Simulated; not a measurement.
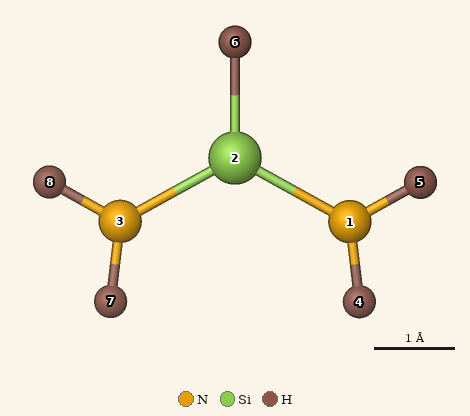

The structure (ball-and-stick view, seen on its broad side; atoms are numbered from 1 in the order of the input). Bond lengths as drawn: H–N 1.02 Å, H–Si 1.46 Å and N–Si 1.66 Å.

# Run report: SiN2H5 (charge +1), single-point calculation

The run: single-point calculation of SiN2H5, charge +1. Method and program: HF/def2-TZVP, RHF.

The geometry was optimised with B3LYP/def2-SVP.

### What the program printed
```
Functional definition: HF
  name "HF"
  exchange = exact_x
  correlation = 0
892 factors; their error is unknown
mean field evaluation 1: about -10893.6125 eV, gradient 6.4e1 eV
mean field evaluation 2: about -10898.7373 eV, gradient 3.7e1 eV
mean field evaluation 4: about -10901.3217 eV, gradient 5.9e-1 eV
mean field evaluation 8: about -10901.5195 eV, gradient 5.2e-1 eV
mean field -10901.51975087 eV, -400.6234615288 hartree, gradient 1.7e-5 eV, S^2 0.000000; 0 other end points of the search recorded, 0 dependent functions left out
reference -10901.51975087 eV, -400.6234615288 hartree; 16, 16 occupied and 113, 113 virtual orbitals, 892 factors
Total energy: -10901.51975087 eV, -400.6234615288 hartree
```

This output came from the following input.

### Input file
```yaml
crystal:
  periodic: [false, false, false]
  atoms:
    - {symbol: "N", position_ang: [-1.080818, 0.685973, -0.708867]}
    - {symbol: Si, position_ang: [0.257242, 0.420628, 0.231854]}
    - {symbol: "N", position_ang: [0.875449, -1.097799, 0.472651]}
    - {symbol: H, position_ang: [-1.616136, -0.030872, -1.197834]}
    - {symbol: H, position_ang: [-1.458855, 1.621970, -0.856398]}
    - {symbol: H, position_ang: [0.913356, 1.562973, 0.870225]}
    - {symbol: H, position_ang: [0.503089, -1.961385, 0.078837]}
    - {symbol: H, position_ang: [1.698474, -1.258587, 1.053632]}
basis:
  gaussian: {orbitals: def2-TZVP}
hamiltonian: {xc: hf}
total_charge: 1
```

Launched with:
```bash
dft run input.yaml --threads 1 --pin off --max-ram 3480MiB --events-out events.jsonl --progress --plain --runs-dir runs
```

### Results in brief

| quantity | value |
| --- | --- |
| outcome | converged |
| total energy | −400.623462 hartree |
| basis functions | 129 |
| SCF solution under orbital rotations | stable |
| hardware | 1 thread of Arm Neoverse V1, 24 GiB of memory available, shared host |
| wall time | 0.87 s |
| peak memory | 0.18 GiB |
